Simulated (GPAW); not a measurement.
Property calculation of KNH2

- system: KNH2, SMILES [NH2][K]
- method: PBE/real-space grid, scalar-relativistic datasets (GPAW 26.7.0)

The geometry comes from this level: PBE0-D4/def2-TZVP.

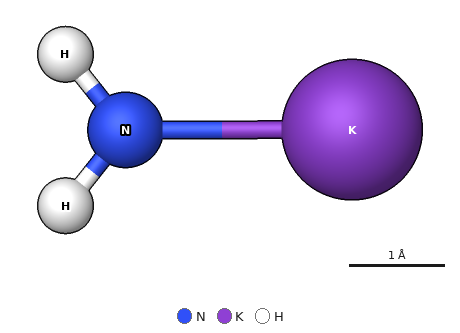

Figure 1. The structure as given in the input (ball-and-stick view, seen on its broad side). Sticks mark near contacts. Bond lengths as drawn: H–N 1.02 Å and K–N 2.39 Å.

The input (run.py):
```python
import numpy as np
from ase import Atoms
from ase.units import Bohr, Debye
from gpaw import GPAW

positions_bohr = np.array(
              [[ -0.413661,   0.067085,  -0.289317],
               [  3.330264,  -0.745308,   2.092116],
               [ -2.170728,  -0.675955,  -0.044787],
               [ -0.641184,   1.240416,  -1.796374]])
molecule = Atoms(["N", "K", "H", "H"], positions=positions_bohr * Bohr)
molecule.center(vacuum=5.5)

calc = GPAW(mode="fd", h=0.18, xc="PBE", maxiter=150, txt="-")
molecule.calc = calc

energy = molecule.get_potential_energy()
print(f"Energy: {energy:.5f} eV")
forces = molecule.get_forces()
print("Forces (eV/Ang)")
for symbol, f in zip(molecule.symbols, forces):
    print(f'{symbol:2} {f[0]:9.4f} {f[1]:9.4f} {f[2]:9.4f}')
dipole = molecule.get_dipole_moment() / Debye
print(f"Dipole: {np.linalg.norm(dipole):.3f} D")
homo, lumo = calc.get_homo_lumo()
print(f"HOMO = {homo:.3f} eV")
print(f"LUMO                    {lumo:.3f} eV")
print(f"Gap = {lumo - homo:.3f} eV")
```

Hardware: 1 thread of Arm Neoverse V2, 24 GiB of memory available, shared host.

Run as:
```bash
python run.py > run.log
```

Output:
```
__  _  _
 | _ |_)|_||  |
 |__||  | ||/\| - 26.7.0

units:  Angstrom and eV
cores:  1
OpenMP: False

Versions:
  Python: 3.12.14
  ASE:    3.29.0
  Numpy:  2.5.5
  Scipy:  1.18.1
  Libxc:  7.0.0

        _gpaw.cpython-312-aarch64-linux-gnu.so

Input parameters:
  mode=FD(),
  h=0.18,
  maxiter=150,
  xc=XC(name='PBE')

Diagonalizing LCAO Hamiltonian
Converting LCAO to fd mode
        .---------------------------------.
       /|                                 |
      / |                                 |
     /  |                                 |
    /   |                                 |
   /    |                                 |
  /     |                                 |
 *      |                                 |
 |      |                                 |
 |      |                                 |
 |      |                                 |
 |      |                K                |
 |      |         H N                     |
 |      |                                 |
 |      |                                 |
 |      |                                 |
 |      .---------------------------------.
 |     /                                 /
 |    /                                 /
 |   /                                 /
 |  /                                 /
 | /                                 /
 |/                                 /
 *---------------------------------*

Atoms  # Å, Bohr magnetons
|   | symbol |        x |        y |        z |    initial magnetic moments |
|---|--------|----------|----------|----------|-----------------------------|
| 0 |      N | 6.429800 | 5.929900 | 6.297500 | ( 0.0000,  0.0000,  0.0000) |
| 1 |      K | 8.411000 | 5.500000 | 7.557700 | ( 0.0000,  0.0000,  0.0000) |
| 2 |      H | 5.500000 | 5.536700 | 6.426900 | ( 0.0000,  0.0000,  0.0000) |
| 3 |      H | 6.309400 | 6.550800 | 5.500000 | ( 0.0000,  0.0000,  0.0000) |

Unit cell  # Å
| periodic |         x |         y |         z |   lengths |    angles |
|----------|-----------|-----------|-----------|-----------|-----------|
|       no | 13.911000 |  0.000000 |  0.000000 | 13.911000 | 90.000000 |
|       no |  0.000000 | 12.050800 |  0.000000 | 12.050800 | 90.000000 |
|       no |  0.000000 |  0.000000 | 13.057700 | 13.057700 | 90.000000 |

Number of symmetries: 1
Symmetry operations  # r_c * U_cc + t_c -> r_c
|   | kind |            matrix            |
|---|------|------------------------------|
| 0 |  E   |  1, 0, 0,  0, 1, 0,  0, 0, 1 |

BZ-sampling:
  Number of BZ points: 1
  Number of IBZ points: 1

  Monkhorst-Pack size: [1, 1, 1]
  Monkhorst-Pack shift: [0, 0, 0]

K-points  # in reciprocal-cell coordinates
|   |                                coordinates |     weight |
|---|--------------------------------------------|------------|
| 0 | (  0.00000000,   0.00000000,   0.00000000) | 1.00000000 |

Uniform wave function grid shape: (np.int64(75), np.int64(67), np.int64(71))
Spin-components: 1 (collinear spins)
Bands:           11
Projectors:      16
Spin-degeneracy: 2
Datatype:        float64

  Storage: CPU
  Wave functions: 31_396_200 bytes (31_396_200 per core)

Parallelization:
  kpt:    1
  domain: 1
  band:   1

Density:
  Valence electrons: 16.0
  Components: 1
  Grid points: [76 68 72]
  Charge: 0.0  # |e|

Potential:
  Grid points: [76 68 72]

species:
  N:
    name:    Nitrogen
    Z:       7.0
    valence: 5
    core:    2
    charge:  0.0  # [|e|]
    file:    N.PBE.gz
    compensation charges:
      type: gauss
      rc: 0.18  # [Å]
      lmax: 2
    cutoffs:
      filter: 1.11  # [Å]
      core: 0.96  # [Å]
    projectors
    | kind |    occ | energy [eV] | rcut [Å] |
    |------|--------|-------------|----------|
    |   2s |  2.000 |     -18.583 |    0.603 |
    |   2p |  3.000 |      -7.089 |    0.529 |
    |    s |        |       8.629 |    0.603 |
    |    p |        |      20.123 |    0.529 |
    |    d |        |       0.000 |    0.577 |

    Using partial waves for N as LCAO basis

  K:
    name:    Potassium
    Z:       19.0
    valence: 9
    core:    10
    charge:  0.0  # [|e|]
    file:    K.PBE.gz
    compensation charges:
      type: gauss
      rc: 0.35  # [Å]
      lmax: 2
    cutoffs:
      filter: 1.91  # [Å]
      core: 1.27  # [Å]
    projectors
    | kind |    occ | energy [eV] | rcut [Å] |
    |------|--------|-------------|----------|
    |   3s |  2.000 |     -35.338 |    1.122 |
    |   4s |  1.000 |      -2.319 |    1.122 |
    |   3p |  6.000 |     -18.813 |    1.106 |
    |    p |        |       8.398 |    1.106 |
    |    d |        |       0.000 |    0.937 |

    Using partial waves for K as LCAO basis

  H:
    name:    Hydrogen
    Z:       1.0
    valence: 1
    core:    0
    charge:  0.0  # [|e|]
    file:    H.PBE.gz
    compensation charges:
      type: gauss
      rc: 0.15  # [Å]
      lmax: 2
    cutoffs:
      filter: 0.85  # [Å]
      core: 0.53  # [Å]
    projectors
    | kind |    occ | energy [eV] | rcut [Å] |
    |------|--------|-------------|----------|
    |   1s |  1.000 |      -6.494 |    0.476 |
    |    s |        |      20.717 |    0.476 |
    |    p |        |       0.000 |    0.476 |

    Using partial waves for H as LCAO basis

Reference energy: -17888.955047  # eV

eigensolver:
  PPCG
  Converge bands: occupied
  niter=2

density mixing:
  MSR1-Mixer
  Pratt-step length: 0.05
  Maximum mixing coefficient: 0.75
  Old densities: 10
  SVD Regularization: 0.005
  Good broyden scale: 1.0
  Trust region scale: 1.0
  Backstep threshold: 4.0
  History deletion threshold: 6.0
  Fourier metric: weight=20.0, sigma=0.015

occupation numbers:
  # Zero width

FastPoissonSolver using
    Stencil: 6*3+1=19 point O(h^6) finite-difference Laplacian
    FFT axes: []
    FST axes: [np.int64(1), np.int64(2), np.int64(0)]

xc functional:
  name: PBE with 2 nearest neighbor stencil
interpolation: tri-quintic # 5. degree polynomial

Initialization done in: 2.251 s

convergence criteria:
- Maximum [total energy] change in last 3 cyles: 0.0005 eV / valence electron
- Maximum integral of absolute [dens]ity change: 0.0001 electrons / valence electron
- Maximum integral of absolute [eigenst]ate change: 4e-08 eV^2 / valence electron
maximum number of iterations: 150

SCF iterations
|iter     |     time |      energy | eigst |  dens |
|---------|----------|-------------|-------|-------|
|iter:   1| 00:00:03 |  -20.931984 | +0.95 |       |
|iter:   2| 00:00:05 |  -19.861951 | -0.03 | -0.75 |
|iter:   3| 00:00:06 |  -16.304718 | +0.64 | -0.80 |
|iter:   4| 00:00:07 |  -16.256033 | +0.14 | -1.20 |
|iter:   5| 00:00:08 |  -16.264250 | -0.37 | -1.50 |
|iter:   6| 00:00:10 |  -16.268398 | -1.15 | -2.10 |
|iter:   7| 00:00:11 |  -16.270315c| -1.74 | -2.30 |
|iter:   8| 00:00:12 |  -16.270547c| -2.21 | -2.81 |
|iter:   9| 00:00:14 |  -16.270683c| -2.79 | -3.12 |
|iter:  10| 00:00:15 |  -16.270726c| -3.32 | -3.45 |
|iter:  11| 00:00:16 |  -16.270749c| -3.62 | -3.89 |
|iter:  12| 00:00:18 |  -16.270755c| -4.11 | -3.95 |
|iter:  13| 00:00:19 |  -16.270757c| -4.52 | -4.25c|
|iter:  14| 00:00:20 |  -16.270758c| -5.02 | -4.50c|
|iter:  15| 00:00:22 |  -16.270759c| -5.32 | -4.74c|
|iter:  16| 00:00:23 |  -16.270759c| -5.76 | -4.97c|
|iter:  17| 00:00:24 |  -16.270759c| -6.06 | -5.15c|
|iter:  18| 00:00:26 |  -16.270759c| -6.53 | -5.22c|
|iter:  19| 00:00:27 |  -16.270759c| -6.81 | -5.84c|
|iter:  20| 00:00:28 |  -16.270759c| -7.26 | -5.82c|
|iter:  21| 00:00:29 |  -16.270759c| -7.43c| -5.89c|

Converged in 21 steps
SCF loop duration: 26.568 s (1.265 s/step)
Energy contributions relative to reference atoms: (reference = -17888.955047)

Energy contributions:
  Kinetic:          11.874956
  Coulomb:         -11.175062
  Zero:             -0.228650
  External:          0.000000
  Xc:              -16.742003
  Entropy:           0.000000
  Spinorbit:         0.000000
  ----------------------------
  Free energy:     -16.270759
  Extrapolated:    -16.270759

dipole moment: (1.295182, -0.282179, 0.824735)  # |e|*Ang

Fermi level: -1.950
Eigenvalues  # (at kpt = [0.000, 0.000, 0.000])
| band index |      eig [eV] | occ [0-2] |
|------------|---------------|-----------|
|          0 |       -34.280 |     2.000 |
|          1 |       -17.918 |     2.000 |
|          2 |       -17.909 |     2.000 |
|          3 |       -17.867 |     2.000 |
|          4 |       -16.665 |     2.000 |
|          5 |        -8.077 |     2.000 |
|          6 |        -4.745 |     2.000 |
|          7 |        -2.611 |     2.000 |
|          8 |        -1.289 |     0.000 |
|          9 |         0.220 |     0.000 |
|         10 |         0.256 |     0.000 |

Gap: 1.322 eV
Transition (v -> c):
  (s=0, k=0, n=7, [0.00, 0.00, 0.00]) -> (s=0, k=0, n=8, [0.00, 0.00, 0.00])
No difference between direct/indirect transitions
vacuum-level: 0.000  # V
Energy: -16.27076 eV

Forces  # eV/Ang
|        x |        y |        z |
|----------|----------|----------|
|  0.35840 | -0.06725 |  0.27848 |  # N    0
| -0.08414 |  0.01394 | -0.03956 |  # K    1
| -0.30920 | -0.14995 |  0.06189 |  # H    2
| -0.02426 |  0.22169 | -0.27623 |  # H    3

Force computation time: 0.054  # s
Forces (eV/Ang)
N     0.3584   -0.0672    0.2785
K    -0.0841    0.0139   -0.0396
H    -0.3092   -0.1499    0.0619
H    -0.0243    0.2217   -0.2762
Dipole: 7.499 D
HOMO = -2.611 eV
LUMO                    -1.289 eV
Gap = 1.322 eV
```

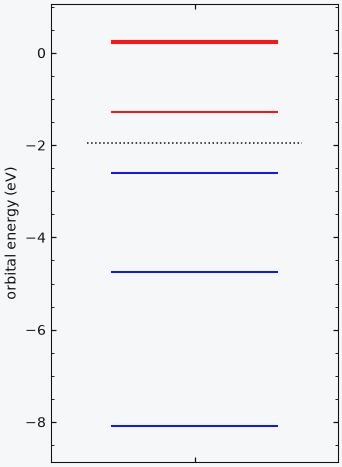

Figure 2. Orbital energies near the frontier; the dotted line parts filled from empty levels, and levels within 0.02 eV of each other stand side by side. Highest filled −2.61 eV, lowest empty −1.29 eV, 1.32 eV apart.

Key numbers:

```tsv
quantity	value
outcome	converged
energy relative to the program's reference atoms	−16.2708 eV
largest force	0.459 eV/Å
HOMO	−2.61 eV
LUMO	−1.29 eV
dipole moment	7.50 D
wall time	29 s
peak memory	0.84 GiB
```
